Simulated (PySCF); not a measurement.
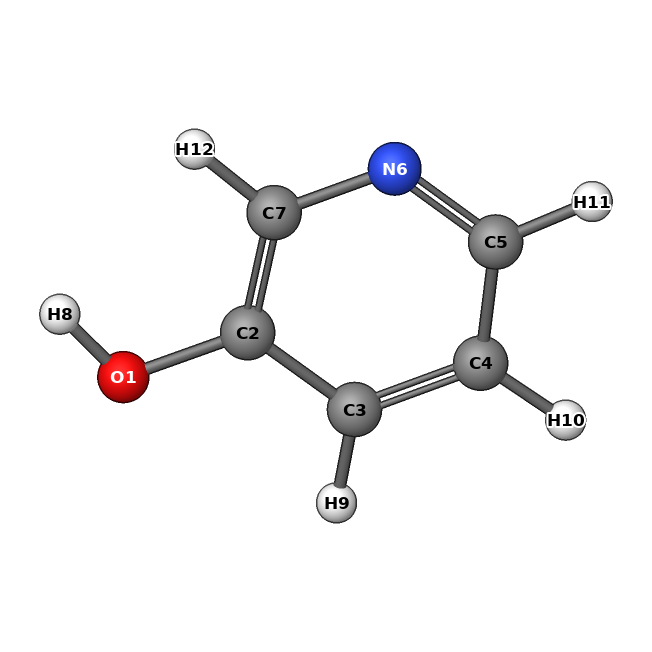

The questions are on isotropic NMR shieldings of the H atoms. The geometry was computed by an optimisation with GFN2-xTB. No frequency run is at hand to confirm it as a minimum. Method: GIAO PBE0/pcSseg-1 NMR shielding, non-relativistic, gas phase (PySCF 2.14.0).

Which H atom is the most shielded (lowest chemical shift)?

Answer. H8 (27.43 ppm).

Which H atom is the least shielded (highest chemical shift)?

Answer. H11 (23.20 ppm).

How wide is the range of H shifts?

Answer. 4.23 ppm.

Give the isotropic NMR shieldings of the H atoms atom by atom.

| atom | σ (ppm) |
| --- | --- |
| H8 | 27.43 |
| H9 | 24.27 |
| H10 | 24.33 |
| H11 | 23.20 |
| H12 | 23.35 |

Run time: the PBE0/pcSseg-1 NMR shielding run behind this (12 atoms in its input) took 14 s on one thread (processor not recorded).
